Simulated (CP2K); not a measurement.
# GFN2-xTB run of C4H8O2 (2-methyl-1,3-dioxolane)

Aim: the energy difference between two shapes of C4H8O2 (2-methyl-1,3-dioxolane) at GFN2-xTB, from 2 runs. 

Program for the calculation: CP2K 2026.2.

3 further runs of the same task are left out: 3 set aside as unsound or not needed.

### Step 1. The system as given

C4H8O2 has 14 atoms, charge 0, and is taken as a singlet. As SMILES, `CC1OCCO1`. The shape is that of a GFN2-xTB optimisation. This is one conformer, not always the lowest.

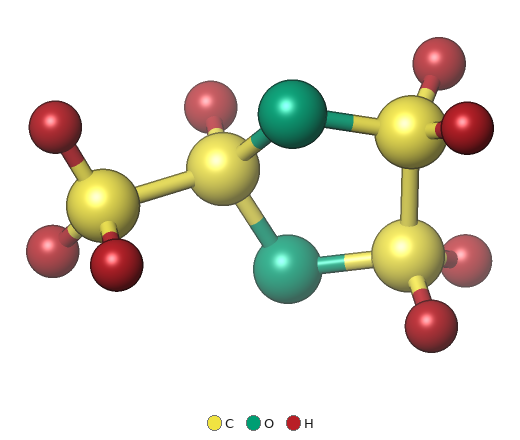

The structure, seen from a chosen angle (carbon yellow, oxygen teal, hydrogen red).

### Step 2. Energy and forces at GFN2-xTB

File calc.inp:

```
&FORCE_EVAL
  METHOD Quickstep
  &DFT
    CHARGE 0
    MULTIPLICITY 1
    # Quickstep
    &QS
      METHOD XTB
      EPS_DEFAULT 1.0E-10
      &XTB
        GFN_TYPE TBLITE
        &TBLITE
          METHOD GFN2
        &END TBLITE
        CHECK_ATOMIC_CHARGES F
      &END XTB
    &END QS
    &POISSON
      PERIODIC NONE
      POISSON_SOLVER ANALYTIC
    &END POISSON
    &SCF
      SCF_GUESS ATOMIC
      EPS_SCF 1.0E-07
      MAX_SCF 150
      ADDED_MOS 4
      &DIAGONALIZATION
        ALGORITHM STANDARD
      &END DIAGONALIZATION
      &MIXING
        METHOD DIRECT_P_MIXING
        ALPHA 0.4
      &END MIXING
      &SMEAR ON
        METHOD FERMI_DIRAC
        ELECTRONIC_TEMPERATURE [K] 300
      &END SMEAR
    &END SCF
    # extra output
    &PRINT
      &MOMENTS
        PERIODIC F
        REFERENCE COM
        MAX_MOMENT 1
      &END MOMENTS
      &MO ON
        ENERGIES T
        OCCUPATION_NUMBERS T
        NDIGITS 6
        &EACH
          QS_SCF 0
        &END EACH
        ADD_LAST NUMERIC
      &END MO
      &HIRSHFELD OFF
      &END HIRSHFELD
    &END PRINT
  &END DFT
  # atoms, cell and kinds
  &SUBSYS
    # vacuum box
    &CELL
      ABC [angstrom] 10.6 12.7 12.2
      PERIODIC NONE
    &END CELL
    &COORD
      UNIT bohr
      C      0.0189917    -2.8494235    -2.6271917
      C     -0.5904071    -1.3045724    -0.2872006
      O      1.6063050    -0.8253001     1.1147116
      C      1.1227619     1.4103593     2.4688138
      C     -0.5586975     2.9313054     0.6519933
      O     -1.6253912     1.0736857    -0.9462993
      H      0.7881859    -4.6642787    -2.0609542
      H      1.4030083    -1.8441081    -3.7614243
      H     -1.6940828    -3.1220921    -3.7201148
      H     -1.9868392    -2.3188451     0.9093362
      H      0.1061459     0.9876276     4.2308889
      H      2.9203261     2.3144043     2.8970257
      H      0.5504772     4.2493893    -0.4972625
      H     -2.0607841     3.9618297     1.6276400
    &END COORD
    &TOPOLOGY
      &CENTER_COORDINATES
      &END CENTER_COORDINATES
    &END TOPOLOGY
  &END SUBSYS
  # extra output
  &PRINT
    &FORCES ON
    &END FORCES
  &END PRINT
&END FORCE_EVAL

&GLOBAL
  PROJECT calc
  RUN_TYPE ENERGY_FORCE
  PRINT_LEVEL MEDIUM
&END GLOBAL
```

On the command line:

```
$ OMP_NUM_THREADS=1 cp2k.psmp calc.inp > calc.out
```

Log:

```text
CP2K| version string:                                       CP2K version 2026.2
[...]
 GLOBAL| Method name                                                        CP2K
[...]
 GLOBAL| Run type                                                   ENERGY_FORCE
[...]
                             - Atoms:                                         14
[...]
                             - Spherical basis functions:                     32
[...]
 Number of electrons:                                                         36
[...]
  *** SCF run converged in    14 steps ***
[...]
  Fermi energy:                                                -0.03315317739929
[...]
 TB_DIPOLE| Moment [Debye]          0.13574050       0.40739535       0.45782865
 TB_DIPOLE| Derivative [a.u.]       0.00000000       0.00000000       0.00000000
[...]
 ENERGY| Total FORCE_EVAL ( QS ) energy [hartree]            -20.775767224324156
 FORCES| Atomic forces [hartree/bohr]
 FORCES|   Atom     x               y               z               |f|
 FORCES|      1  1.01379586E-04  9.58836461E-05  7.81029017E-05   1.59911092E-04
 FORCES|      2  2.73971592E-04 -1.62488526E-05  3.51943632E-04   4.46305701E-04
 FORCES|      3 -1.80257289E-04 -2.76251356E-04 -3.14182954E-04   4.55541908E-04
 FORCES|      4 -1.20597728E-04  1.25479647E-04  1.73285886E-04   2.45595098E-04
 FORCES|      5 -7.53770928E-05 -4.68916667E-05  1.07705127E-04   1.39574098E-04
 FORCES|      6  5.61983025E-05  8.57423717E-05 -3.14615200E-04   3.30896853E-04
 FORCES|      7  1.34180025E-05 -4.53896473E-05 -4.80811045E-06   4.75750018E-05
 FORCES|      8 -3.94218447E-05 -2.09226401E-06  5.46107172E-06   3.98532648E-05
 FORCES|      9 -9.10163119E-05 -4.64439268E-05 -1.02344920E-04   1.44621886E-04
 FORCES|     10 -6.82685015E-05  1.11033662E-05  2.13561491E-05   7.23875552E-05
 FORCES|     11 -1.98179682E-05  1.06928952E-05  1.44383385E-05   2.67498690E-05
 FORCES|     12  1.65039191E-04  7.02106100E-05 -3.94720279E-05   1.83645052E-04
 FORCES|     13 -1.76756478E-05  6.59716073E-05 -1.91719389E-05   7.09383165E-05
[...]
```

Run time: 1.4 s. Hardware: 1 thread of Intel Xeon Platinum 8488C (Sapphire Rapids), shared host; peak memory 0.19 GiB.

### Step 3. The distorted shape

File mol.inp:

```
&GLOBAL
 PROJECT_NAME mol
 RUN_TYPE ENERGY_FORCE
 PRINT_LEVEL MEDIUM
&END GLOBAL
&FORCE_EVAL
 METHOD QUICKSTEP
 &DFT
  &QS
   METHOD XTB
   EPS_DEFAULT 1.0E-10
   &XTB
    GFN_TYPE TBLITE
    &TBLITE
     METHOD GFN2
    &END TBLITE
    CHECK_ATOMIC_CHARGES F
   &END XTB
  &END QS
  &POISSON
   PERIODIC NONE
   POISSON_SOLVER ANALYTIC
  &END POISSON
  &SCF
   SCF_GUESS ATOMIC
   EPS_SCF 1.0E-07
   MAX_SCF 150
   ADDED_MOS 4
   &DIAGONALIZATION
    ALGORITHM STANDARD
   &END DIAGONALIZATION
   &MIXING
    METHOD DIRECT_P_MIXING
    ALPHA 0.4
   &END MIXING
   &SMEAR ON
    METHOD FERMI_DIRAC
    ELECTRONIC_TEMPERATURE [K] 300
   &END SMEAR
  &END SCF
  &PRINT
   &MOMENTS
    PERIODIC F
    REFERENCE COM
    MAX_MOMENT 1
   &END MOMENTS
   &MO ON
    ENERGIES T
    OCCUPATION_NUMBERS T
    NDIGITS 6
    &EACH
     QS_SCF 0
    &END EACH
    ADD_LAST NUMERIC
   &END MO
   &HIRSHFELD OFF
   &END HIRSHFELD
  &END PRINT
 &END DFT
 &SUBSYS
  &CELL
   ABC 10.6 12.7 12.2
   PERIODIC NONE
  &END CELL
  &COORD
   UNIT bohr
   C      0.0189917    -2.8494235    -2.6271917
   C     -0.2281655    -2.1369552    -0.0565179
   O      1.6063050    -0.8253001     1.1147116
   C      1.1227619     1.4103593     2.4688138
   C     -0.5586975     2.9313054     0.6519933
   O     -1.6253912     1.0736857    -0.9462993
   H      0.7881859    -4.6642787    -2.0609542
   H      1.4030083    -1.8441081    -3.7614243
   H     -1.6940828    -3.1220921    -3.7201148
   H     -1.9868392    -2.3188451     0.9093362
   H      0.1061459     0.9876276     4.2308889
   H      2.9203261     2.3144043     2.8970257
   H      0.5504772     4.2493893    -0.4972625
   H     -2.0607841     3.9618297     1.6276400
  &END COORD
  &TOPOLOGY
   &CENTER_COORDINATES
   &END CENTER_COORDINATES
  &END TOPOLOGY
 &END SUBSYS
 &PRINT
  &FORCES ON
  &END FORCES
 &END PRINT
&END FORCE_EVAL
```

On the command line:

```
$ OMP_NUM_THREADS=1 cp2k.psmp -i mol.inp > mol.out 2>&1
```

Log:

```text
CP2K| version string:                                       CP2K version 2026.2
[...]
 GLOBAL| Method name                                                        CP2K
[...]
 GLOBAL| Run type                                                   ENERGY_FORCE
[...]
                             - Atoms:                                         14
[...]
                             - Spherical basis functions:                     32
[...]
 Number of electrons:                                                         36
[...]
  *** SCF run converged in    16 steps ***
[...]
  Fermi energy:                                                -0.27565181891713
[...]
 TB_DIPOLE| Moment [Debye]          1.12187122      -1.75720315       0.78625996
 TB_DIPOLE| Derivative [a.u.]       0.00000000       0.00000000       0.00000000
[...]
 ENERGY| Total FORCE_EVAL ( QS ) energy [hartree]            -20.677672244543725
 FORCES| Atomic forces [hartree/bohr]
 FORCES|   Atom     x               y               z               |f|
 FORCES|      1  2.50574492E-02 -5.12181951E-02 -2.48970846E-02   6.22177152E-02
 FORCES|      2 -4.72333383E-02  1.58808014E-01  1.98360839E-02   1.66866544E-01
 FORCES|      3  4.70547641E-02 -3.22335637E-02  8.11443117E-03   5.76107407E-02
 FORCES|      4 -1.12771829E-02 -1.28209101E-02  3.32845066E-03   1.73962402E-02
 FORCES|      5 -1.54718916E-02 -2.43948711E-02 -2.52408745E-02   3.83613205E-02
 FORCES|      6 -9.81945010E-04  1.48664354E-03  1.69020977E-02   1.69957415E-02
 FORCES|      7  9.61261054E-03 -2.53912295E-02 -2.73696145E-02   3.85514282E-02
 FORCES|      8 -7.73527766E-04  4.56576692E-03  6.38197230E-03   7.88505823E-03
 FORCES|      9 -2.12779403E-03  3.63279068E-03  8.41951371E-03   9.41344181E-03
 FORCES|     10 -6.52481651E-03 -1.94819693E-02  1.29199476E-02   2.42702576E-02
 FORCES|     11 -7.25319355E-04  1.44019429E-03 -4.47871608E-04   1.67357005E-03
 FORCES|     12  1.27756517E-03 -3.33181366E-03 -1.34032635E-03   3.81177515E-03
 FORCES|     13  2.11347821E-03 -5.41581149E-04  7.88092125E-04   2.31973910E-03
[...]
```

Wall time 1.2 s (1 thread of Intel Xeon Platinum 8488C (Sapphire Rapids), shared host); peak memory 0.18 GiB.

### Step 4. What came out

Level: GFN2-xTB.

| quantity | value |
| --- | --- |
| first shape: total energy | -20.77577 Eh |
| first shape: dipole moment (from atomic charges alone) | 0.63 D |
| first shape: HOMO energy | -10.95 eV |
| first shape: LUMO energy | -0.02 eV |
| first shape: HOMO–LUMO gap | 10.92 eV |
| first shape: largest force on an atom | 0.023 eV/Å |
| distorted shape: total energy | -20.67767 Eh |
| distorted shape: dipole moment (from atomic charges alone) | 2.23 D |
| distorted shape: HOMO energy | -10.05 eV |
| distorted shape: LUMO energy | -6.62 eV |
| distorted shape: HOMO–LUMO gap | 3.43 eV |
| distorted shape: largest force on an atom | 8.581 eV/Å |
| energy change with the atoms displaced | 2.669 eV |

**Reading.** With the atoms displaced the energy rises by 2.67 eV (62 kcal/mol). The dipole (first shape) comes from point charges on the atoms alone, without atomic dipoles, so it is partial. The dipole (distorted shape) comes from point charges on the atoms alone, without atomic dipoles, so it is partial.
